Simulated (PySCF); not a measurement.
# HF/6-31G(d) (spherical functions) run of C3H2NO− (SMILES C=C([O-])C#N)

What is the vertical ionisation energy of C3H2NO− at HF/6-31G* (spherical functions)? Input form: a Python script.

The calculation is run with PySCF 2.14.0.

## 1. The system as given

C3H2NO−: 7 atoms, total charge -1, spin state singlet. As SMILES, `C=C([O-])C#N`. Geometry: relaxed at GFN2-xTB.

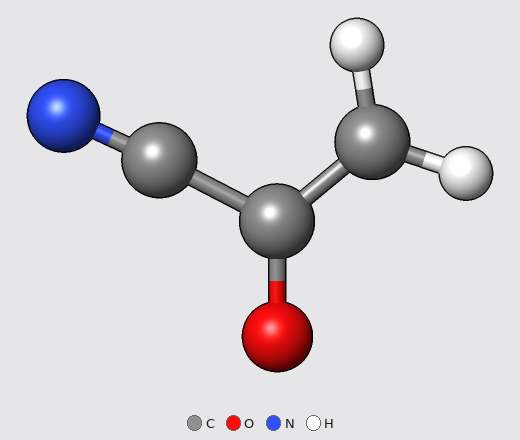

The structure, seen from a chosen angle (carbon grey, oxygen red, nitrogen blue, hydrogen white).

## 2. A single-point energy at HF/6-31G(d) (spherical functions)

mol.xyz

```xyz
7

C      0.448030    -0.367250     0.868120
C     -0.558530     0.040220     0.037920
O     -1.811080     0.084490     0.237940
C     -0.071360     0.478870    -1.256330
N      0.265840     0.832740    -2.302410
H      0.247440    -0.724040     1.866640
H      1.479660    -0.345020     0.548130
```

job.py

```python
# C=C([O-])C#N
from pyscf import gto, scf

mol = gto.M(
    atom='mol.xyz',
    charge=-1,
    verbose=3,
    basis='6-31g*',
    max_memory=1860,
)

mf = scf.RHF(mol)
mf.conv_tol = 1e-10
mf.kernel()
if not mf.converged:
    mf = mf.newton().run(mf.mo_coeff, mf.mo_occ)

etot = mf.e_tot
print(f'total energy: {etot:.8f} hartree')
```

Started as:

```bash
$ OMP_NUM_THREADS=1 python job.py
```

Output:

```text
converged SCF energy = -244.048916154417
total energy: -244.04891615 hartree
```

It took 0.72 s on 1 thread of AMD EPYC 9R45 (Zen 5), shared host; peak memory 0.13 GiB.

## 3. Doublet neutral C3H2NO, same level

job.py

```python
from pyscf import gto

molecule = gto.Mole()
molecule.atom = '''
C      0.846654    -0.694002     1.640509
C     -1.055469     0.076005     0.071658
O     -3.422445     0.159663     0.449641
C     -0.134851     0.904933    -2.374120
N      0.502365     1.573651    -4.350924
H      0.467594    -1.368237     3.527438
H      2.796152    -0.651993     1.035816
'''
molecule.basis = '6-31g*'
molecule.unit = 'bohr'
molecule.max_memory = 1860
molecule.spin = 1
molecule.verbose = 3
molecule.build()

mf = molecule.UHF()
mf.conv_tol = 1e-10
mf.kernel()
if not mf.converged:
    mf = mf.newton().run(mf.mo_coeff, mf.mo_occ)

etot = mf.e_tot
print(f'total energy: {etot:.8f} hartree')
```

Started as:

```bash
$ OMP_NUM_THREADS=1 python job.py
```

Output:

```text
converged SCF energy = -244.020906869327  <S^2> = 1.071257  2S+1 = 2.2989188
total energy: -244.02090687 hartree
```

Run time: 1.2 s. Hardware: 1 thread of AMD EPYC 9R45 (Zen 5), shared host; peak memory 0.15 GiB.

## 4. What came out

At HF/6-31G* (spherical functions):

```
                                                              quantity          value
                                         singlet C3H2NO−: total energy  -244.04892 Eh
                                          singlet C3H2NO−: HOMO energy       -2.70 eV
                                          singlet C3H2NO−: LUMO energy        9.02 eV
singlet C3H2NO−: HOMO–LUMO gap (to an unbound level, set by the basis)       11.73 eV
                                  doublet neutral C3H2NO: total energy  -244.02091 Eh
                                 doublet neutral C3H2NO: dipole moment         3.99 D
            doublet neutral C3H2NO: HOMO energy (highest over α and β)      -11.95 eV
             doublet neutral C3H2NO: LUMO energy (lowest over α and β)        1.08 eV
                                          doublet neutral C3H2NO: ⟨S²⟩          1.071
                   vertical detachment energy (to the doublet neutral)       0.762 eV
```

Removing an electron at fixed nuclei costs 0.76 eV (73.5 kJ/mol). The negative HOMO energy of the first species, 2.70 eV, lies 1.94 eV above that difference. Mulliken charges (singlet C3H2NO−) run from -0.82 on O3 to +0.54 on C2. ⟨S²⟩ (doublet neutral C3H2NO) is 1.07 where a pure doublet has 0.75: the reference is spin-contaminated. Mulliken charges (doublet neutral C3H2NO) run from -0.40 on O3 to +0.49 on C2.
